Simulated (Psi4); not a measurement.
Single-point calculation, with input and output: CH₄ClSi (charge −1) (part 1 of 2)

System: CH₄ClSi, charge −1, multiplicity 3.
Method: CCSD/6-311+G**, UHF (Psi4 1.11).

The geometry is that of the parent species in another charge or spin state. The geometry comes from this level: GFN2-xTB.

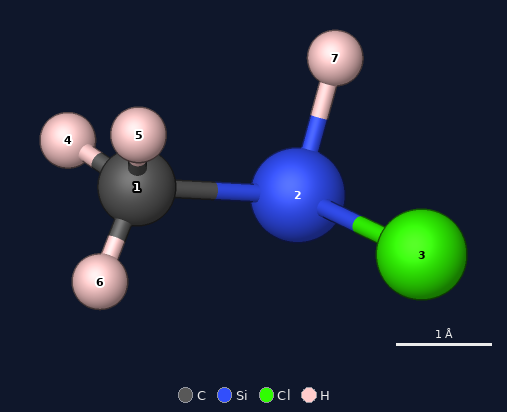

The input geometry (ball-and-stick view, seen at a tilt; atoms are numbered from 1 in the order of the input).

Input file (calc.py)
```python
import psi4

psi4.set_memory(1600000000)
psi4.set_num_threads(1)
psi4.core.set_output_file('ch4clsi.out', False)

m = psi4.geometry("""
-1 3
C     -0.597270     0.454470    -0.324430
Si     1.150300    -0.340110    -0.314080
Cl     0.626590    -2.308040     0.742940
H     -0.507860     1.506690    -0.611350
H     -1.117910     0.415410     0.636800
H     -1.246630    -0.021250    -1.061570
H      1.692770     0.292840     0.931680
symmetry c1
""")

options = {'reference': 'uhf', 'puream': True, 'e_convergence': 1e-09, 'd_convergence': 1e-08, 'scf_type': 'pk', 'num_frozen_docc': 11, 'maxiter': 200}
psi4.set_options(options)

e_tot, wfn = psi4.energy('ccsd/6-311+G**', molecule=m, return_wfn=True)
print(f'total energy {e_tot:.8f} hartree = {e_tot * 27.211386:.5f} eV')
```

Run on 1 thread of Intel Xeon (Sapphire Rapids), 16 GiB of memory available, shared host.

Launch command:
```bash
python calc.py
```

Output
```
=> Loading Basis Set <=

    Name: 6-311+G**
    Role: ORBITAL
    Keyword: BASIS

         ---------------------------------------------------------
                                   SCF
                              UHF Reference
                        1 Threads,   1525 MiB Core
         ---------------------------------------------------------

  ==> Geometry <==

    Molecular point group: c1
    Full point group: C1

    Geometry (in Angstrom), charge = -1, multiplicity = 3:

       Center              X                  Y                   Z               Mass
    ------------   -----------------  -----------------  -----------------  -----------------
         C           -1.176386013545     1.499839722672    -0.491495548492    12.000000000000
         SI           0.571183986455     0.705259722672    -0.481145548492    27.976926534650
         CL           0.047473986455    -1.262670277328     0.575874451508    34.968852682000
         H           -1.086976013545     2.552059722672    -0.778415548492     1.007825032230
         H           -1.697026013545     1.460779722672     0.469734451508     1.007825032230
         H           -1.825746013545     1.024119722672    -1.228635548492     1.007825032230
         H            1.113653986455     1.338209722672     0.764614451508     1.007825032230

  Running in c1 symmetry.

  Rotational constants: A =      0.47478  B =      0.12506  C =      0.10340 [cm^-1]
  Rotational constants: A =  14233.56680  B =   3749.30122  C =   3099.72075 [MHz]
  Nuclear repulsion =  130.656704715982897

  Charge       = -1
  Multiplicity = 3
  Electrons    = 42
  Nalpha       = 22
  Nbeta        = 20

  ==> Algorithm <==

  SCF Algorithm Type is PK.
  DIIS enabled.
  MOM disabled.
  Fractional occupation disabled.
  Guess Type is SAD.
  Energy threshold   = 1.00e-09
  Density threshold  = 1.00e-08
  Integral threshold = 1.00e-12

  ==> Primary Basis <==

  Basis Set: 6-311+G**
    Blend: 6-311+G**
    Number of shells: 54
    Number of basis functions: 106
    Number of Cartesian functions: 109
    Spherical Harmonics?: true
    Max angular momentum: 2

  ==> Integral Setup <==

  Using in-core PK algorithm.
   Calculation information:
      Number of atoms:                   7
      Number of AO shells:              54
      Number of primitives:             94
      Number of atomic orbitals:       109
      Number of basis functions:       106

      Integral cutoff                 1.00e-12
      Number of threads:                 1

  Performing in-core PK
  Using 32165912 doubles for integral storage.
  We computed 947332 shell quartets total.
  Whereas there are 1103355 unique shell quartets.

  ==> DiskJK: Disk-Based J/K Matrices <==

    J tasked:                  Yes
    K tasked:                  Yes
    wK tasked:                  No
    Memory [MiB]:             1144
    Schwarz Cutoff:          1E-12

  Minimum eigenvalue in the overlap matrix is 8.8028754006E-04.
  Reciprocal condition number of the overlap matrix is 1.1007978832E-04.
    Using symmetric orthogonalization.

  ==> Pre-Iterations <==

  SCF Guess: Superposition of Atomic Densities via on-the-fly atomic UHF (no occupation information).

   -------------------------
    Irrep   Nso     Nmo
   -------------------------
     A        106     106
   -------------------------
    Total     106     106
   -------------------------

  ==> Iterations <==

                        Total Energy        Delta E     RMS |[F,P]|

   @UHF iter SAD:  -787.85481116045594   -7.87855e+02   0.00000e+00
   @UHF iter   1:  -788.46170875262874   -6.06898e-01   4.51242e-03 DIIS/ADIIS
   @UHF iter   2:  -788.57766910338751   -1.15960e-01   2.16376e-03 DIIS/ADIIS
   @UHF iter   3:  -788.60606446306826   -2.83954e-02   3.77450e-04 DIIS/ADIIS
   @UHF iter   4:  -788.61006836804438   -4.00390e-03   1.60552e-04 DIIS/ADIIS
   @UHF iter   5:  -788.61122396129019   -1.15559e-03   1.02557e-04 DIIS/ADIIS
   @UHF iter   6:  -788.61208406154833   -8.60100e-04   7.04094e-05 DIIS
   @UHF iter   7:  -788.61277681753086   -6.92756e-04   4.82543e-05 DIIS
   @UHF iter   8:  -788.61324701778744   -4.70200e-04   3.11097e-05 DIIS
   @UHF iter   9:  -788.61352310986285   -2.76092e-04   1.64842e-05 DIIS
   @UHF iter  10:  -788.61360441700310   -8.13071e-05   8.58344e-06 DIIS
   @UHF iter  11:  -788.61362253954860   -1.81225e-05   5.39584e-06 DIIS
   @UHF iter  12:  -788.61362906929264   -6.52974e-06   3.61340e-06 DIIS
   @UHF iter  13:  -788.61363248030909   -3.41102e-06   2.09823e-06 DIIS
   @UHF iter  14:  -788.61363352436990   -1.04406e-06   1.22783e-06 DIIS
   @UHF iter  15:  -788.61363382903539   -3.04665e-07   5.12017e-07 DIIS
   @UHF iter  16:  -788.61363386863673   -3.96013e-08   2.26267e-07 DIIS
   @UHF iter  17:  -788.61363387363724   -5.00052e-09   1.07687e-07 DIIS
   @UHF iter  18:  -788.61363387450331   -8.66066e-10   4.82805e-08 DIIS
   @UHF iter  19:  -788.61363387469964   -1.96337e-10   2.11095e-08 DIIS
   @UHF iter  20:  -788.61363387473807   -3.84262e-11   9.53117e-09 DIIS
  Energy and wave function converged.

  ==> Post-Iterations <==

   @Spin Contamination Metric:   4.110963020E-03
   @S^2 Expected:                2.000000000E+00
   @S^2 Observed:                2.004110963E+00
   @S   Expected:                1.000000000E+00
   @S   Observed:                1.000000000E+00

    Orbital Energies [Eh]
    ---------------------

    Alpha Occupied:

       1A   -104.634591     2A    -68.673284     3A    -11.075815
       4A    -10.361336     5A     -7.830460     6A     -7.827093
       7A     -7.826725     8A     -6.015190     9A     -4.124652
      10A     -4.119890    11A     -4.116458    12A     -0.895894
      13A     -0.807133    14A     -0.535437    15A     -0.425340
      16A     -0.420553    17A     -0.329326    18A     -0.325783
      19A     -0.291839    20A     -0.265616    21A     -0.220360
      22A      0.021839

    Alpha Virtual:

      23A      0.170847    24A      0.187253    25A      0.194055
      26A      0.221002    27A      0.232464    28A      0.242587
      29A      0.248477    30A      0.258448    31A      0.266187
      32A      0.289952    33A      0.312383    34A      0.322518
      35A      0.362233    36A      0.400294    37A      0.415343
      38A      0.434360    39A      0.501942    40A      0.508992
      41A      0.529605    42A      0.575628    43A      0.641477
      44A      0.645925    45A      0.695941    46A      0.731383
      47A      0.752754    48A      0.790185    49A      0.825683
      50A      0.859377    51A      0.923079    52A      0.963057
      53A      0.973969    54A      0.993689    55A      0.998366
      56A      1.067455    57A      1.091886    58A      1.193700
      59A      1.241625    60A      1.329136    61A      1.338674
      62A      1.340016    63A      1.346849    64A      1.359651
      65A      1.447551    66A      1.478122    67A      1.558483
      68A      1.618703    69A      1.669612    70A      1.757682
      71A      1.864896    72A      1.882285    73A      1.958072
      74A      1.986243    75A      1.996281    76A      2.083332
      77A      2.148996    78A      2.151242    79A      2.444749
      80A      2.484321    81A      2.622335    82A      2.626332
      83A      2.808853    84A      2.822643    85A      2.877172
      86A      2.912274    87A      2.959907    88A      2.981041
      89A      3.012138    90A      3.041674    91A      3.148847
      92A      3.268473    93A      3.682171    94A      4.280160
      95A      4.289307    96A      6.203778    97A     10.566748
      98A     12.359975    99A     12.383778   100A     12.420633
     101A     25.234469   102A     26.887255   103A     26.936928
     104A     27.105060   105A    143.960796   106A    219.422579

    Beta Occupied:

       1A   -104.632671     2A    -68.664282     3A    -11.073585
       4A    -10.359016     5A     -7.826057     6A     -7.825418
       7A     -7.824026     8A     -6.001732     9A     -4.110806
      10A     -4.109329    11A     -4.102143    12A     -0.880372
      13A     -0.797359    14A     -0.480076    15A     -0.415185
      16A     -0.413393    17A     -0.312765    18A     -0.298044
      19A     -0.274736    20A     -0.257181

    Beta Virtual:

      21A      0.156653    22A      0.181054    23A      0.198183
      24A      0.207291    25A      0.222711    26A      0.234606
      27A      0.247783    28A      0.255547    29A      0.259714
      30A      0.274638    31A      0.290229    32A      0.324468
      33A      0.336928    34A      0.356418    35A      0.371823
      36A      0.409146    37A      0.431276    38A      0.438715
      39A      0.507716    40A      0.533408    41A      0.568808
      42A      0.600344    43A      0.651565    44A      0.665916
      45A      0.723498    46A      0.746734    47A      0.765572
      48A      0.807030    49A      0.830771    50A      0.879151
      51A      0.951061    52A      0.977403    53A      0.990597
      54A      1.016966    55A      1.037864    56A      1.072430
      57A      1.122172    58A      1.206114    59A      1.258904
      60A      1.338656    61A      1.345145    62A      1.350629
      63A      1.361367    64A      1.365519    65A      1.456791
      66A      1.485553    67A      1.573149    68A      1.653227
      69A      1.692178    70A      1.774187    71A      1.865939
      72A      1.893336    73A      1.970748    74A      1.989704
      75A      2.001225    76A      2.088829    77A      2.152777
      78A      2.156632    79A      2.452190    80A      2.489106
      81A      2.624960    82A      2.629007    83A      2.813053
      84A      2.826351    85A      2.884080    86A      2.914744
      87A      2.961866    88A      2.982066    89A      3.014664
      90A      3.044368    91A      3.156288    92A      3.270198
      93A      3.688226    94A      4.281632    95A      4.291176
      96A      6.222062    97A     10.570063    98A     12.372251
      99A     12.395063   100A     12.426938   101A     25.236294
     102A     26.888910   103A     26.938369   104A     27.107297
     105A    143.968500   106A    219.423919

    Final Occupation by Irrep:
              A
    DOCC [    20 ]
    SOCC [     2 ]
    NA   [    22 ]
    NB   [    20 ]

  @UHF Final Energy:  -788.61363387473807

   => Energetics <=

    Nuclear Repulsion Energy =            130.6567047159828974
    One-Electron Energy =               -1356.7815478603224619
    Two-Electron Energy =                 437.5112092696015793
    Total Energy =                       -788.6136338747380705

  UHF NO Occupations:
  HONO-2 :   20  A 1.9988780
  HONO-1 :   21  A 1.0000000
  HONO-0 :   22  A 1.0000000
  LUNO+0 :   23  A 0.0011220
  LUNO+1 :   24  A 0.0004044
  LUNO+2 :   25  A 0.0002773
  LUNO+3 :   26  A 0.0001250

Computation Completed

Properties will be evaluated at   0.000000,   0.000000,   0.000000 [a0]

Properties computed using the SCF density matrix

 Multipole Moments:

 ------------------------------------------------------------------------------------
     Multipole            Electronic (a.u.)      Nuclear  (a.u.)        Total (a.u.)
 ------------------------------------------------------------------------------------

 L = 1.  Multiply by 2.5417464519 to convert [e a0] to [Debye]
 Dipole X            :          1.8017008           -3.3084882           -1.5067874
 Dipole Y            :         -8.9450523            7.1477920           -1.7972603
 Dipole Z            :          2.2579794           -1.2620488            0.9959305
 Magnitude           :                                                    2.5480248

 ------------------------------------------------------------------------------------

	total time  =          3 seconds =       0.05 minutes
 MINTS: Wrapper to libmints.

   Calculation information:
      Number of threads:                 1
      Number of atoms:                   7
      Number of AO shells:              54
      Number of SO shells:              54
      Number of primitives:             94
      Number of atomic orbitals:       109
      Number of basis functions:       106
```

Cost: the Psi4 run behind this (7 atoms in its input) took 1.8 min (wall time) on one thread of Intel Xeon Platinum 8488C (Sapphire Rapids). The machine was shared with other jobs.
